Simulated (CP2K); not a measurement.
# The C K edge of 2-aminothiazole in the gas phase

The C K edge of one free molecule of 2-aminothiazole (C₃H₄N₂S), computed by linear-response time-dependent DFT in CP2K (PBE with 45 % exact exchange, aug-cc-pVDZ basis) at a relaxed geometry; the core level is corrected by the GW2X method. Each line is drawn as a Gaussian of 0.5 eV full width. Dashed lines mark the ionisation thresholds.

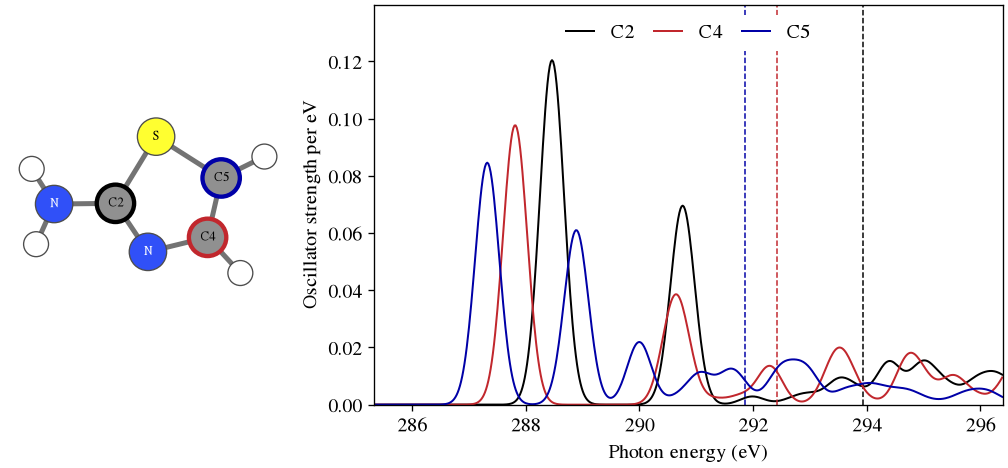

The first maxima lie at 287.3 eV for C5 (bonded to C, S and H), 287.8 eV for C4 (bonded to C, N and H) and 288.5 eV for C2 (bonded to two N and S). The level of C2 is the deepest: its ionisation energy, 293.9 eV, exceeds that of C5 by 2.1 eV. C 1s lines computed in this way lie anywhere from about right to 2.5 eV too high, depending on the molecule; vibrations are left out. Past the threshold the finite basis replaces the continuum by separate lines, which shouldn't be read one by one.

Measured cost: 37 s on 2 threads of Arm Neoverse V1, shared host (CP2K, core-level spectrum, PBEh(45%), all-electron, C3H4N2S, 10 atoms, basis aug-cc-pVDZ).
